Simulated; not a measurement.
**1 ML Fe on Ag(111), hcp site, 2 substrate layers: parallel and opposed starts**

Aim: find out whether 1 ML Fe on Ag(111), hcp site, 2 substrate layers carries moments, and which collinear order costs least.

Method: PBE; plane-wave spin-polarised DFT, collinear, PAW, self-consistent single point; PAW set soft_1.

**1. Set-up**

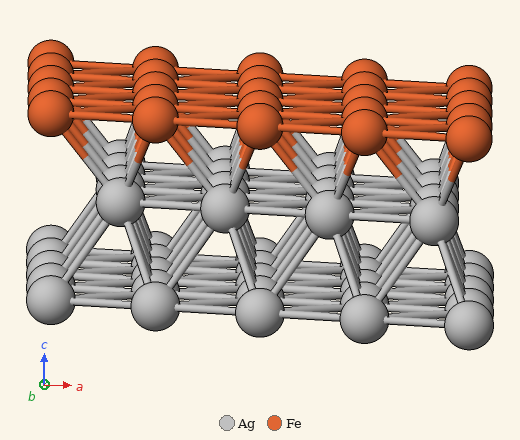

The starting structure, seen nearly edge on (silver light grey, iron orange). 4×4×1 cells are drawn. Some periodic images of atoms are drawn too.

The cell holds 3 atoms: 2 Ag and 1 Fe. Its edges and angles: a = 2.889 Å, b = 2.889 Å, c = 18.488 Å, α = 90.0°, β = 90.0°, γ = 120.0°. pseudomorphic film on the measured substrate lattice, hard-sphere layer spacings, unrelaxed, 14 A of vacuum. Vacuum lies along c.

**2. Start 1: ferro +**

The first start has every moment pointing the same way.

Contents of input.yaml:

```yaml
crystal:
  lattice:
    - [2.888885, 0.0, 0.0]
    - [-1.444442, 2.501848, 0.0]
    - [0.0, 0.0, 18.487643]
  atoms:
    - { symbol: Ag, position: [0.0, 0.0, 0.378631] }
    - { symbol: Ag, position: [0.666667, 0.333333, 0.506217] }
    - { symbol: Fe, position: [0.0, 0.0, 0.621369], spin: 2.8 }
magnetization:
  spin_polarized: true
kpoints:
  mp_grid: { grid: [14, 14, 1] }
hamiltonian:
  xc: pbe
  pseudopotentials: { kind: paw, paw: { folder: soft_1 } }
scf:
  occupations: { method: fermi_dirac, width: 0.1 }
  lower_state_search: "off"
checkpoint:
  write: ground.run
  compress: false
  write_wavefunctions: false
  write_every: 100000
```

The run is started by

```sh
$ dft run input.yaml --threads 4 --pin off --max-ram 8192MiB --backend cpu --events-out ev --progress --plain --runs-dir out
```

Numbers of over 12 decimals in the logs are rounded to 6 here.

Output:

```text
Warning: the atoms were moved onto the symmetric positions of the space group found under crystal.symmetry.tolerance 1.0e-5 (fractional; no operation is sought that the atoms, as they stand in a round, miss by more than twice it, and no atom is moved by as much as it), and the run uses the moved positions. Before a round's move an operation carried an atom to 1.93e-6 Å from where it should land, the largest such dist [...]
Engine: dft, aarch64-unknown-linux-gnu
Pseudopotentials: kind: paw
Pseudopotential: Ag, paw, valence charge 19, recommended cutoff 420 eV (normal), soft_1/Ag.paw
Pseudopotential: Fe, paw, valence charge 16, recommended cutoff 420 eV (normal), soft_1/Fe.paw
Functional definition: PBE
  parameter kappa = 0.804
  parameter beta = 0.066725
  exchange = pbe_x(kappa = kappa, mu = beta*pi^2/3)
  correlation = pbe_c(beta = beta)
Crystal: 3 atoms, lattice volume = 133.620 Å³
Basis set: ecut = 420 eV, 2593 PW (Γ)
Bands: 35, of which v1, the nominal top of the filled ones, is band 27 counted from 1 (26 counted from 0)
Symmetry: 6 space group operations
Space group: P3m1 (ITA 156), of the structure as read, at distance tolerance 5.1e-5 Å
Magnetic group: BNS 156.49 (UNI 1279), of the structure as read, at distance tolerance 5.1e-5 Å
k-points: 24 of 196 (time reversal used)
Non-local potential: Ag, projectors of the file, l = 0: 3, l = 1: 2, l = 2: 2, l = 3: 1
Non-local potential: Fe, projectors of the file, l = 0: 3, l = 1: 2, l = 2: 3, l = 3: 1
PAW form: soft (Blöchl's): semilocal exchange-correlation on the pseudo side does not see the compensation charge
PAW one-centre angular grid: Ag, 590 points (default); XC on 64 Gauss nodes
PAW one-centre angular grid: Fe, 590 points (default); XC on 64 Gauss nodes
Initial density: superposition of atomic densities (neutral atoms: chi_scale 0, normalization atom)
Starting moments: Σ|m| = 2.8 μB on 1 of 3 sites
Initial wavefunctions: pseudopotential atomic-orbital guess
Functional: x = pbe(κ = 0.804, μ = 0.219515), c = pbe(β = 0.066725)
SCF iter   1: F=—  HF=-19662.324360 eV  |F-HF|=—  |Δ(HF+E_count)|=         —  Δρ=9.66e-2 (↑3.91e-2 ↓9.66e-2)  dr2=7.04e1  dr2_m=1.35e0  M=1.757 μB ∫|m|=1.848 μB  β_m=0.30  ethr=3.10e-3  ⟨swp⟩=8.2  Hψ=7680  notcnv=0
preconditioner: auto → LDOS  [metal: Δε(μ)=0.008 eV  Ē_g=7.751 eV  σ=0.100 eV  W_gap=0.02  n_scr=12 (ndim 8)  ℏωp=17.6 eV  f_vac=0.568  D(μ)=5.42/eV (n_scr^D=44)]
spin=Collinear: LDOS preconditioning applied to the charge; magnetization (m = ρ↑ − ρ↓) channel mixes plain (no charge-response kernel on spin).
SCF iter   2: F=—  HF=-19661.444085 eV  |F-HF|=—  |Δ(HF+E_count)|=   8.80e-1  Δρ=6.48e-2 (↑3.92e-2 ↓6.48e-2)  dr2=4.82e1  dr2_m=2.55e-1  M=1.921 μB ∫|m|=2.041 μB  β_m=0.30  ethr=3.10e-3  ⟨swp⟩=2.0  Hψ=2354  notcnv=0  defer=62
SCF iter   3: F=—  HF=-19660.246211 eV  |F-HF|=—  |Δ(HF+E_count)|=    1.20e0  Δρ=2.95e-2 (↑2.95e-2 ↓1.46e-2)  dr2=1.22e1  dr2_m=1.29e-1  M=2.416 μB ∫|m|=2.554 μB  β_m=1.00  ethr=3.10e-3  ⟨swp⟩=3.2  Hψ=3230  notcnv=0  defer=61
SCF iter   4: F=—  HF=-19659.832654 eV  |F-HF|=—  |Δ(HF+E_count)|=   4.14e-1  Δρ=2.54e-2 (↑2.54e-2 ↓2.21e-2)  dr2=1.26e0  dr2_m=4.72e-1  M=2.938 μB ∫|m|=3.057 μB  β_m=1.00  ethr=3.10e-3  ⟨swp⟩=2.7  Hψ=3299  notcnv=0  defer=53
SCF iter   5: F=—  HF=-19659.561079 eV  |F-HF|=—  |Δ(HF+E_count)|=   2.72e-1  Δρ=4.45e-3 (↑4.45e-3 ↓4.37e-3)  dr2=1.89e-1  dr2_m=9.99e-3  M=2.987 μB ∫|m|=3.148 μB  β_m=1.00  ethr=2.33e-3  ⟨swp⟩=2.1  Hψ=3095  notcnv=0  defer=46
SCF iter   6: F=—  HF=-19659.616163 eV  |F-HF|=—  |Δ(HF+E_count)|=   5.51e-2  Δρ=2.68e-3 (↑2.16e-3 ↓2.68e-3)  dr2=3.19e-2  dr2_m=4.46e-3  M=3.042 μB ∫|m|=3.203 μB  β_m=0.30  ethr=3.50e-4  ⟨swp⟩=2.2  Hψ=2192  notcnv=0  defer=46
Mixer restart at iter 6: flushing history
spin-set hold released at iteration 6 (site moments contracting): the magnetisation degrees of freedom join the quasi-Newton model from the next iteration; the mixer history was flushed
SCF iter   7: F=—  HF=-19659.671338 eV  |F-HF|=—  |Δ(HF+E_count)|=   5.52e-2  Δρ=3.63e-3 (↑2.14e-3 ↓3.63e-3)  dr2=3.05e-2  dr2_m=8.69e-3  M=3.083 μB ∫|m|=3.242 μB  β_m=0.62  ethr=5.90e-5  ⟨swp⟩=1.4  Hψ=1766  notcnv=0  defer=46
SCF iter   8: F=—  HF=-19659.734208 eV  |F-HF|=—  |Δ(HF+E_count)|=   6.29e-2  Δρ=2.69e-3 (↑9.41e-4 ↓2.69e-3)  dr2=3.51e-2  dr2_m=3.45e-3  M=3.179 μB ∫|m|=3.339 μB  β_m=0.81  ethr=5.66e-5  ⟨swp⟩=2.2  Hψ=3246  notcnv=0  defer=46
SCF iter   9: F=—  HF=-19659.735345 eV  |F-HF|=—  |Δ(HF+E_count)|=   1.14e-3  Δρ=1.70e-3 (↑1.22e-3 ↓1.70e-3)  dr2=1.31e-2  dr2_m=1.06e-4  M=3.171 μB ∫|m|=3.338 μB  β_m=0.62  ethr=5.66e-5  ⟨swp⟩=2.6  Hψ=2762  notcnv=0  defer=44
SCF iter  10: F=—  HF=-19659.733097 eV  |F-HF|=—  |Δ(HF+E_count)|=   2.25e-3  Δρ=4.23e-4 (↑4.23e-4 ↓3.83e-4)  dr2=3.26e-4  dr2_m=1.68e-4  M=3.154 μB ∫|m|=3.324 μB  β_m=0.74  ethr=2.43e-5  ⟨swp⟩=2.1  Hψ=2597  notcnv=0  defer=42
SCF iter  11: F=—  HF=-19659.733236 eV  |F-HF|=—  |Δ(HF+E_count)|=   1.39e-4  Δρ=1.99e-4 (↑1.99e-4 ↓1.37e-4)  dr2=7.00e-5  dr2_m=2.15e-5  M=3.151 μB ∫|m|=3.322 μB  β_m=0.77  ethr=6.03e-7  ⟨swp⟩=2.0  Hψ=2657  notcnv=0  defer=42
SCF iter  12: F=—  HF=-19659.733236 eV  |F-HF|=—  |Δ(HF+E_count)|=   2.50e-8  Δρ=8.22e-5 (↑5.13e-5 ↓8.22e-5)  dr2=3.57e-5  dr2_m=1.61e-6  M=3.148 μB ∫|m|=3.320 μB  β_m=0.69  ethr=1.30e-7  ⟨swp⟩=2.0  Hψ=2408  notcnv=0  defer=42
SCF iter  13: F=—  HF=-19659.733232 eV  |F-HF|=—  |Δ(HF+E_count)|=   3.88e-6  Δρ=3.85e-5 (↑1.36e-5 ↓3.85e-5)  dr2=4.06e-6  dr2_m=5.21e-7  M=3.149 μB ∫|m|=3.321 μB  β_m=0.80  ethr=6.62e-8  ⟨swp⟩=2.0  Hψ=2361  notcnv=0  defer=42
SCF iter  14: F=—  HF=-19659.733233 eV  |F-HF|=—  |Δ(HF+E_count)|=   8.75e-7  Δρ=1.52e-5 (↑1.44e-5 ↓1.52e-5)  dr2=9.94e-7  dr2_m=3.72e-8  M=3.148 μB ∫|m|=3.321 μB  β_m=0.68  ethr=7.52e-9  ⟨swp⟩=2.0  Hψ=2430  notcnv=0  defer=42
SCF iter  15: F=—  HF=-19659.733233 eV  |F-HF|=—  |Δ(HF+E_count)|=   6.11e-8  Δρ=7.29e-6 (↑3.16e-6 ↓7.29e-6)  dr2=1.90e-7  dr2_m=9.60e-9  M=3.149 μB ∫|m|=3.321 μB  β_m=0.62  ethr=1.84e-9  ⟨swp⟩=2.0  Hψ=2410  notcnv=0  defer=42
SCF iter  16: F=-19659.733233 eV  HF=-19659.733233 eV  |F-HF|=1.71e-9  |Δ(HF+E_count)|=  6.84e-10  Δρ=1.63e-6 (↑9.56e-7 ↓1.63e-6)  dr2=9.48e-9  dr2_m=1.18e-9  M=3.149 μB ∫|m|=3.321 μB  ethr=1.85e-10  ⟨swp⟩=2.8  Hψ=3219  notcnv=0
SCF 1 converged in 16 iterations: F = -19659.733233 eV  dr2 = 9.48e-9
  greatest PAW one-centre occupation: 1.002 electrons in one spin orbital (limit 2), on the Fe atom at site 2 (counted from 0), in its partial waves of l = 1
SCF converged after 16 iterations
Magnetization: 3.1486 μB (28.5743 up, 25.4257 down)
Absolute magnetization: 3.3222 μB (∫|ρ↑−ρ↓|, with the PAW one-centre terms)
Spin contamination: 0.1329 ħ² per cell (⟨S²⟩ above its minimum at these occupations)
Per-site moments (μB) at R_I (Å): [(0.0085275, 1.191665), (0.030913, 1.115586), (3.096798, 1.115586)]
Free energy (F): -19659.733233 eV
Harris-Foulkes:  -19659.733233 eV  (|F-HF|=1.71e-9)
Internal energy: -19659.636223 eV  (E = F + TS)
E sigma→0 (E₀):  -19659.684728 eV
Entropy (-TS):   -0.097010 eV (-32.337 meV/atom)
Fermi energy:    3.223736 eV
--- Per-component energies (eV) ---
  E_band       = -1463.814059
  E_kinetic    = 1258.888554
  E_local      = -54965.781598  (includes V_loc(G=0)·N_el)
  E_nonlocal   = 358.515629
  E_hartree    = 26877.122914
  E_xc         = -424.605252
  E_vxc        = -539.060019  (∫ρ·V_xc dr)
  E_paw        = -9295.918870  (= ΣΔE_a)
  E_vpaw       = -1330.619022  (= ΣTr[D̂ρ^β])
  E_aug_tail   = -0.000268  (compensation charges beyond the density's cutoff)
  E_ewald      = 16532.142667
  E_smearing   = -0.097010  (= −TS)
  E_closure    = -0.000000  (closes the sum)
  Σ components = -19659.733233   (vs F -19659.733233, Δ=0.00e0)
```

The job ended after 8 s (4 threads of Arm Neoverse V1, shared host; peak memory 0.46 GiB).

The column dr2 measures how far the density is from self-consistency, as an energy; F and HF (Harris–Foulkes) agree once it is small.

Site moment by atom:

| atom | site moment (μB) |
| --- | --- |
| Ag1 | 0.01 |
| Ag2 | 0.03 |
| Fe3 | 3.10 |

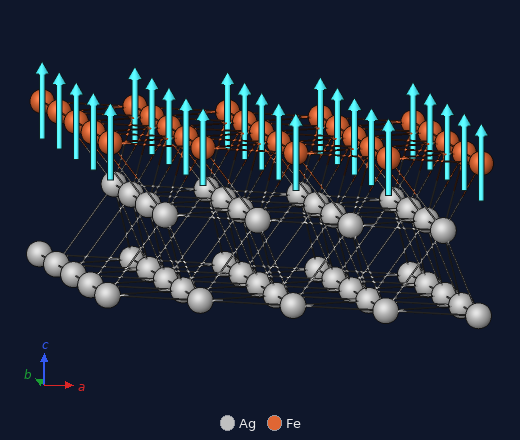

Site moment as arrows, the longest 3.10 μB. Up and down stand for the sign. Arrows give size and sign along the axis of quantisation, drawn up and down the page. 4×4×1 cells are drawn. Some periodic images of atoms are drawn too.

The run ends ferromagnetic, with moments up to 3.10 μB.

**3. Order 2, typed as antiferro q=(0,1/2,0) +−**

Wavevectors q are in fractions of the reciprocal vectors of the first cell as typed.

Now an order with opposed moments, at the same cutoff and smearing.

This order needs a doubled cell of 6 atoms.

input.yaml, the sections that differ from step 2:

```yaml
crystal:
  lattice:
    - [2.888885, 0.0, 0.0]
    - [-2.888884, 5.003696, 0.0]
    - [0.0, 0.0, 18.487643]
  atoms:
    - { symbol: Ag, position: [0.0, 0.0, 0.378631] }
    - { symbol: Ag, position: [0.0, 0.5, 0.378631] }
    - { symbol: Ag, position: [0.666667, 0.1666665, 0.506217] }
    - { symbol: Ag, position: [0.666667, 0.6666665, 0.506217] }
    - { symbol: Fe, position: [0.0, 0.0, 0.621369], spin: 2.8 }
    - { symbol: Fe, position: [0.0, 0.5, 0.621369], spin: -2.8 }
kpoints:
  mp_grid: { grid: [14, 7, 1] }
# magnetization, hamiltonian, scf, checkpoint: as in step 2
```

Output:

```text
[...]
Crystal: 6 atoms, lattice volume = 267.241 Å³
Basis set: ecut = 420 eV, 5225 PW (Γ)
Bands: 69, of which v1, the nominal top of the filled ones, is band 54 counted from 1 (53 counted from 0)
Symmetry: 2 space group operations
[...]
k-points: 32 of 98 (time reversal used)
[...]
Starting moments: Σ|m| = 5.6 μB on 2 of 6 sites
Starting magnetic order: antiferromagnet; a translation exchanges its spin sublattices: spin-degenerate at every k-point
[...]
SCF iter   1: F=—  HF=-39324.429096 eV  |F-HF|=—  |Δ(HF+E_count)|=         —  Δρ=7.90e-2 (↑7.90e-2 ↓7.90e-2)  dr2=1.58e2  dr2_m=3.36e0  M=0.000 μB ∫|m|=3.397 μB  β_m=0.30  ethr=3.10e-3  ⟨swp⟩=6.7  Hψ=9184  notcnv=0  defer=61
[...]
SCF iter  21: F=-39319.228805 eV  HF=-39319.228805 eV  |F-HF|=5.31e-8  |Δ(HF+E_count)|=   9.28e-8  Δρ=4.53e-6 (↑4.53e-6 ↓4.53e-6)  dr2=8.51e-8  dr2_m=1.72e-8  M=0.000 μB ∫|m|=6.568 μB  ethr=9.26e-11  ⟨swp⟩=1.7  Hψ=6128  notcnv=0
SCF 1 converged in 21 iterations: F = -39319.228805 eV  dr2 = 8.51e-8
[...]
SCF converged after 21 iterations
Magnetization: 0.0000 μB (54.0000 up, 54.0000 down)
Absolute magnetization: 6.5754 μB (∫|ρ↑−ρ↓|, with the PAW one-centre terms)
[...]
Per-site moments (μB) at R_I (Å): [(-0.00556094, 1.191665), (0.00556094, 1.191665), (0.00871548, 1.115586), (-0.00871548, 1.115586), (3.034082, 1.115586), (-3.034082, 1.115586)]
Free energy (F): -39319.228805 eV
[...]
Internal energy: -39319.015460 eV  (E = F + TS)
E sigma→0 (E₀):  -39319.122132 eV
Entropy (-TS):   -0.213346 eV (-35.558 meV/atom)
Fermi energy:    3.247689 eV
[...]
```

The job ended after 24 s (4 threads; peak memory 1.1 GiB; 93 s of CPU time).

Site moment by atom:

| atom | site moment (μB) |
| --- | --- |
| Ag1 | -0.01 |
| Ag2 | 0.01 |
| Ag3 | 0.01 |
| Ag4 | -0.01 |
| Fe5 | 3.03 |
| Fe6 | -3.03 |

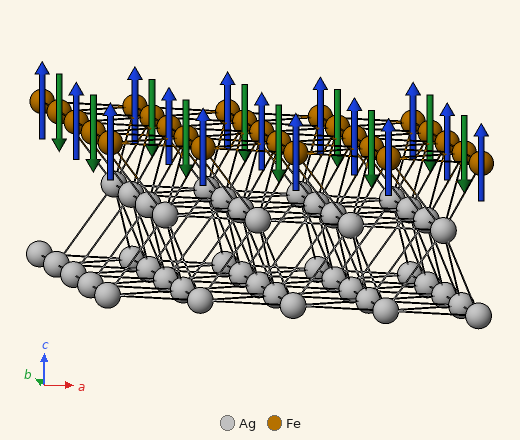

Site moment as arrows, the longest 3.03 μB. Up and down stand for the sign. Arrows give size and sign along the axis of quantisation, drawn up and down the page. The two directions have two colours. 4×2×1 cells are drawn. Some periodic images of atoms are drawn too.

The run ends antiferromagnetic, with moments up to 3.03 μB, 39.6 meV an atom above the first run in free energy.

**4. Ranking**

Lowest of the starts tried; no proof of the ground state. Ranking, by row:

| typed order | final state | order kept | energy over the lowest (meV an atom) | energy (meV a magnetic atom) | largest moment (μB) | net moment (μB a cell) | atoms |
| --- | --- | --- | --- | --- | --- | --- | --- |
| ferro + | ferromagnetic | yes | 0 | 0 | 3.097 | 3.149 | 3 |
| antiferro q=(0,1/2,0) +- | antiferromagnetic | yes | 39.61 | 118.8 | 3.034 | 0 | 6 |

**5. Outcome**

```yaml
lowest_state_found: ferromagnetic (typed ferro +)
largest_site_moment_in_that_state: 3.10 μB
net_moment_a_cell_in_that_state: 3.15 μB
next_state: antiferromagnetic, 119 meV a magnetic atom higher
```

**Reading.** Of the runs that finished, the ferromagnetic state from the start «ferro +» lies lowest, with moments up to 3.10 μB, 119 meV a magnetic atom below the next, an antiferromagnetic state. The moments on Fe change by no more than 3 % between the orders, so they keep their size.

What this leaves open: Only free energies at a smearing of 0.1 eV are compared; with states at the Fermi level the differences shift at zero width. Only 2 distinct collinear end states were compared; further patterns, canted and longer-period orders are not in the ranking. The program's own search for lower states was off in the run that this rests on.

[Logs and program files are shortened in this print: banners, set-up blocks, solver, clock and traceback lines can be left out without a mark of their own.]

[Logs are printed without paths, hosts, clocks, repeated set-up lines and the standing remarks that a program may print on its own settings, such as how far it seeks lower states.]

[Hosts, paths, dates, database ids (printed as entryN), source tags and the programs' standing remarks are cut or masked in the printed files.]

[Where a cell is said to come from a database of computed structures, the database is the Materials Project.]
